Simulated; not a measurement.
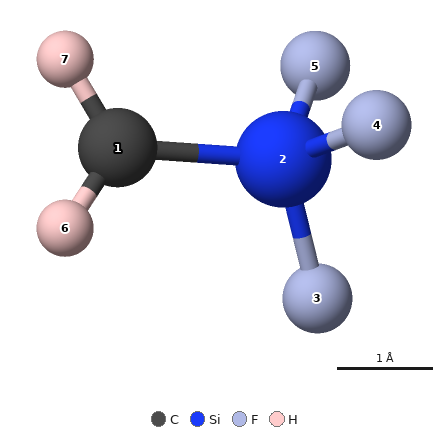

Fig. 1: The starting structure (ball-and-stick view, seen at a tilt; atoms are numbered from 1 in the order of the input). Bond lengths as drawn: C–H 1.08 Å, C–Si 1.81 Å and F–Si 1.58 Å.

## CH2F3Si: geometry relaxation

- system: CH2F3Si, multiplicity 2
- method: wB97X-V/def2-SVP, UKS

The geometry comes from this level: PBE0-D4/def2-TZVP. Figures and captions count atoms from 1; the log counts them from 0 in places.

Input file:
```yaml
crystal:
  periodic: [false, false, false]
  atoms:
    - {symbol: C, position_ang: [-0.691800, 0.401700, 0.763500]}
    - {symbol: Si, position_ang: [0.442900, -0.260900, -0.483500]}
    - {symbol: F, position_ang: [0.009400, 0.178500, -1.934200]}
    - {symbol: F, position_ang: [0.495400, -1.838000, -0.481100]}
    - {symbol: F, position_ang: [1.916900, 0.241300, -0.236600]}
    - {symbol: H, position_ang: [-1.731100, 0.616200, 0.542200]}
    - {symbol: H, position_ang: [-0.380400, 0.593100, 1.784100]}
basis:
  gaussian:
    orbitals: def2-SVP
relax: {}
hamiltonian:
  xc: {name: wB97X-V}
magnetization:
  spin_polarized: true
  initial_magnetization: 1
```

Machine: 1 thread of Arm Neoverse V2, 128 GiB of memory available, shared host.

Run as:
```bash
dft run job.yaml --threads 1 --pin off --max-ram 3480MiB --events-out events.jsonl --progress --plain --runs-dir runs
```

Output:
```
The last accepted step is kept in runs//last_step.txt (removed where the run ends without a failure and the disk answers)
Functional definition: wB97X-V
  name "wB97X-V"
  parameter omega = 0.3/bohr
  parameter cx = 0.167
  parameter cx1 = 0.603
  parameter cx2 = 1.194
  parameter css0 = 0.556
  parameter css1 = -0.257
  parameter cos0 = 1.219
  parameter cos1 = -1.850
  parameter b = 6.0
  parameter c = 0.01
  exchange = spin_sum(e_x_unif_sr(omega)*poly(b97_u_x, 1 - cx, cx1, cx2)) + cx*exact_x_sr(omega) + exact_x_lr(omega)
  correlation = spin_sum(e_c_pw_same_spin*poly(b97_u_same, css0, css1))
      + integral(e_c_pw_opposite_spin*poly(b97_u_opposite, cos0, cos1)) + vv10(b, c)
852 factors; integrals over basis functions are off by at most 4.3e-4 eV
265 factors; integrals over basis functions are off by at most 3.8e-7 eV
mean field evaluation 1: about -17083.8105 eV, gradient 3.2e1 eV
mean field evaluation 2: about -17084.5913 eV, gradient 3.1e1 eV
mean field evaluation 4: about -17087.2726 eV, gradient 6.5e-1 eV
mean field evaluation 8: about -17087.2827 eV, gradient 1.8e-2 eV
mean field evaluation 16: about -17087.2827 eV, gradient 2.9e-5 eV
mean field -17087.28271046 eV, -627.9460574331 hartree, gradient 2.9e-5 eV, S^2 0.752492; 0 other end points of the search recorded, 0 dependent functions left out
the calculation of the forces begins
reference -17087.28270922 eV, -627.9460573875 hartree; 25, 24 occupied and 59, 60 virtual orbitals, 852 factors
relax step   1: F+E_penalty+E_count = -17087.28271046 eV  Δ(F+E_penalty+E_count) = +0.000e0 eV  max|allowed force component| = 1.202e0 eV/Å  Δτ_max = 0.0000 Å  (28 SCF iters, accepted)
these checks for a lower state are left out or cut short: starts, cluster_reference, orbital_swaps, neighbouring_geometries, increment
852 factors; integrals over basis functions are off by at most 4.4e-4 eV
265 factors; integrals over basis functions are off by at most 3.8e-7 eV
mean field -17087.32386243 eV, -627.9475697403 hartree, gradient 4.5e-5 eV, S^2 0.752559; 0 other end points of the search recorded, 0 dependent functions left out
the calculation of the forces begins
reference -17087.32386119 eV, -627.9475696948 hartree; 25, 24 occupied and 59, 60 virtual orbitals, 852 factors
relax step   2: F+E_penalty+E_count = -17087.32386243 eV  Δ(F+E_penalty+E_count) = -4.115e-2 eV  max|allowed force component| = 6.326e-1 eV/Å  Δτ_max = 0.0139 Å  (28 SCF iters, accepted)
these checks for a lower state are left out or cut short: starts, cluster_reference, orbital_swaps, neighbouring_geometries, increment
852 factors; integrals over basis functions are off by at most 4.5e-4 eV
265 factors; integrals over basis functions are off by at most 3.9e-7 eV
mean field -17087.33860303 eV, -627.9481114474 hartree, gradient 4.6e-5 eV, S^2 0.752586; 0 other end points of the search recorded, 0 dependent functions left out
the calculation of the forces begins
reference -17087.33860180 eV, -627.9481114019 hartree; 25, 24 occupied and 59, 60 virtual orbitals, 852 factors
relax step   3: F+E_penalty+E_count = -17087.33860303 eV  Δ(F+E_penalty+E_count) = -1.474e-2 eV  max|allowed force component| = 6.574e-2 eV/Å  Δτ_max = 0.0143 Å  (29 SCF iters, accepted)
these checks for a lower state are left out or cut short: starts, cluster_reference, orbital_swaps, neighbouring_geometries, increment
852 factors; integrals over basis functions are off by at most 4.5e-4 eV
265 factors; integrals over basis functions are off by at most 3.9e-7 eV
mean field evaluation 32: about -17087.3385 eV, gradient 2.2e-5 eV
mean field -17087.33851386 eV, -627.9481081702 hartree, gradient 2.2e-5 eV, S^2 0.752580; 0 other end points of the search recorded, 0 dependent functions left out
the calculation of the forces begins
reference -17087.33851262 eV, -627.9481081248 hartree; 25, 24 occupied and 59, 60 virtual orbitals, 852 factors
relax step   4: F+E_penalty+E_count = -17087.33851386 eV  Δ(F+E_penalty+E_count) = +8.918e-5 eV  max|allowed force component| = 5.780e-2 eV/Å  Δτ_max = 0.0059 Å  (28 SCF iters, rejected (line search))
these checks for a lower state are left out or cut short: starts, cluster_reference, orbital_swaps, neighbouring_geometries, increment
852 factors; integrals over basis functions are off by at most 4.5e-4 eV
265 factors; integrals over basis functions are off by at most 3.9e-7 eV
mean field -17087.33872998 eV, -627.9481161124 hartree, gradient 1.7e-5 eV, S^2 0.752582; 0 other end points of the search recorded, 0 dependent functions left out
the calculation of the forces begins
reference -17087.33872874 eV, -627.9481160670 hartree; 25, 24 occupied and 59, 60 virtual orbitals, 852 factors
relax step   5: F+E_penalty+E_count = -17087.33872998 eV  Δ(F+E_penalty+E_count) = -1.269e-4 eV  max|allowed force component| = 3.231e-3 eV/Å  Δτ_max = 0.0021 Å  (28 SCF iters, accepted)
```

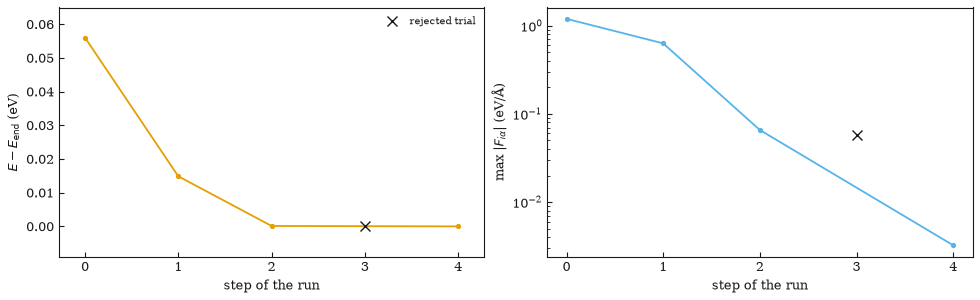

Fig. 2: Progress of the relaxation, step by step (the first geometry is step 0 here and step 1 in the log).

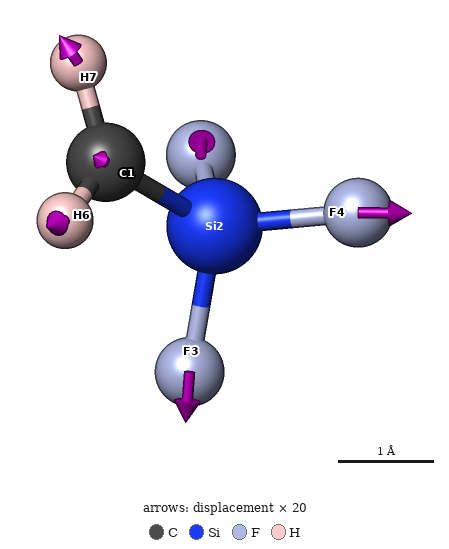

Fig. 3: The starting structure with the displacements as pink arrows, magnified 20 times (ball-and-stick view, seen at a tilt). The two geometries are laid on each other by the best rigid fit. After 4 geometry steps the energy has fallen by 0.056 eV. Largest force component: 1.2 eV/Å at the start, 0.0032 eV/Å at the end. The line search rejected the trial step at point 3 (counted from 0) and went back. F4 moves most after the best rigid fit: 0.029 Å. By element the largest moves are F 0.029 Å, H 0.019 Å, C 0.010 Å, Si 0.001 Å. Among the contacts that change: Si2–F4 1.578 → 1.606 Å, Si2–F3 1.577 → 1.605 Å, C1–H6 1.084 → 1.096 Å, C1–Si2 1.812 → 1.821 Å. (Atoms are counted from 1 in the order of the input.)

```
852 factors; integrals over basis functions are off by at most 4.5e-4 eV
265 factors; integrals over basis functions are off by at most 3.9e-7 eV
mean field -17087.33872998 eV, -627.9481161124 hartree, gradient 1.7e-5 eV, S^2 0.752582; 1 other end points of the search recorded, 0 dependent functions left out
the calculation of the forces begins
reference -17087.33872874 eV, -627.9481160670 hartree; 25, 24 occupied and 59, 60 virtual orbitals, 852 factors
Total energy: -17087.33872874 eV, -627.9481160670 hartree
Atom 0 at    -0.697723     0.406086     0.770152 Å, force    -0.002779     0.001745     0.003231 eV/Å
Atom 1 at     0.442511    -0.260858    -0.482967 Å, force     0.001408    -0.000605    -0.001475 eV/Å
Atom 2 at     0.003634     0.184244    -1.960811 Å, force    -0.000521    -0.000130    -0.000622 eV/Å
Atom 3 at     0.499866    -1.866072    -0.485584 Å, force     0.000199    -0.000198    -0.000326 eV/Å
Atom 4 at     1.944210     0.247196    -0.234057 Å, force     0.000646    -0.000213     0.000489 eV/Å
Atom 5 at    -1.748614     0.621298     0.545973 Å, force     0.000476    -0.000444    -0.000638 eV/Å
Atom 6 at    -0.382585     0.600007     1.801693 Å, force     0.000572    -0.000155    -0.000658 eV/Å
Dipole moment:    -0.330840     0.188791     0.363474 e Å
```

Trajectory as extended XYZ (Å, eV, eV/Å), 5 frames, from step=1 to step=5:
```
7
Properties=species:S:1:pos:R:3:forces:R:3 step=1 energy=-17087.28271
C    -0.6918    0.4017    0.7635    0.1209  -0.0590  -0.1310
Si    0.4429   -0.2609   -0.4835   -0.6386   0.3719   0.7000
F     0.0094    0.1785   -1.9342   -0.3371   0.3354  -1.1042
F     0.4954   -1.8380   -0.4811    0.0389  -1.2016   0.0035
F     1.9169    0.2413   -0.2366    1.1237   0.3831   0.1950
H    -1.7311    0.6162    0.5422   -0.4224   0.0894  -0.0787
H    -0.3804    0.5931    1.7841    0.1146   0.0807   0.4154
7
Properties=species:S:1:pos:R:3:forces:R:3 step=2 energy=-17087.32386
C    -0.6945    0.4037    0.7665    0.0047   0.0025  -0.0044
Si    0.4445   -0.2617   -0.4852   -0.3872   0.2268   0.4246
F     0.0075    0.1810   -1.9477   -0.1724   0.1715  -0.5833
F     0.4976   -1.8516   -0.4831    0.0271  -0.6326  -0.0056
F     1.9305    0.2442   -0.2364    0.5934   0.1962   0.0975
H    -1.7428    0.6197    0.5442   -0.0936   0.0187  -0.0203
H    -0.3814    0.5967    1.7960    0.0280   0.0170   0.0916
7
Properties=species:S:1:pos:R:3:forces:R:3 step=3 energy=-17087.33860
C    -0.6973    0.4059    0.7697    0.0096  -0.0047  -0.0105
Si    0.4438   -0.2614   -0.4845   -0.0600   0.0374   0.0657
F     0.0038    0.1844   -1.9607   -0.0036   0.0025  -0.0354
F     0.4990   -1.8657   -0.4842    0.0102  -0.0346  -0.0099
F     1.9439    0.2479   -0.2344    0.0357   0.0033  -0.0007
H    -1.7483    0.6217    0.5468   -0.0006  -0.0021  -0.0089
H    -0.3836    0.5991    1.8017    0.0087  -0.0019  -0.0002
7
Properties=species:S:1:pos:R:3:forces:R:3 step=4 energy=-17087.33851 accepted=F
C    -0.6983    0.4064    0.7708   -0.0310   0.0167   0.0340
Si    0.4412   -0.2603   -0.4815    0.0521  -0.0301  -0.0578
F     0.0053    0.1825   -1.9611   -0.0164   0.0147   0.0077
F     0.5025   -1.8655   -0.4889   -0.0181  -0.0053   0.0200
F     1.9445    0.2449   -0.2356   -0.0060   0.0155   0.0170
H    -1.7497    0.6221    0.5480    0.0122  -0.0059  -0.0081
H    -0.3843    0.6019    1.8027    0.0071  -0.0055  -0.0128
7
Properties=species:S:1:pos:R:3:forces:R:3 step=5 energy=-17087.33873
C    -0.6977    0.4061    0.7702   -0.0028   0.0017   0.0032
Si    0.4425   -0.2609   -0.4830    0.0014  -0.0006  -0.0015
F     0.0036    0.1842   -1.9608   -0.0005  -0.0001  -0.0006
F     0.4999   -1.8661   -0.4856    0.0002  -0.0002  -0.0003
F     1.9442    0.2472   -0.2341    0.0006  -0.0002   0.0005
H    -1.7486    0.6213    0.5460    0.0005  -0.0004  -0.0006
H    -0.3826    0.6000    1.8017    0.0006  -0.0002  -0.0007
```

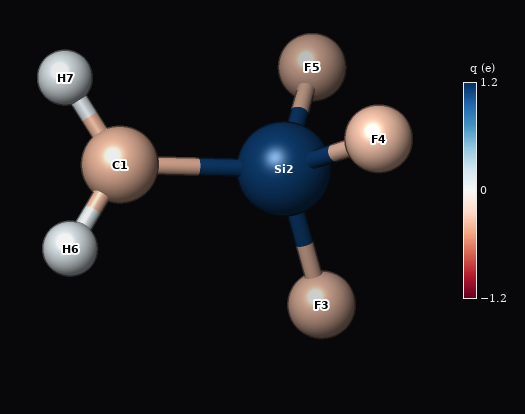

Fig. 4: Mulliken charges, as the colour of each atom (ball-and-stick view, seen at a tilt; atoms are numbered from 1 in the order of the input). By element: C −0.35, Si +1.12, F −0.33 and H +0.11 e.

Key numbers:

| quantity | value |
| --- | --- |
| outcome | converged |
| total energy | −627.948116 hartree |
| basis functions | 84 |
| largest force | 0.005 eV/Å |
| ⟨S²⟩ | 0.753 |
| SCF solution under orbital rotations | stable |
| dipole moment | 2.53 D |
| wall time | 85 s |
| peak memory | 0.35 GiB |
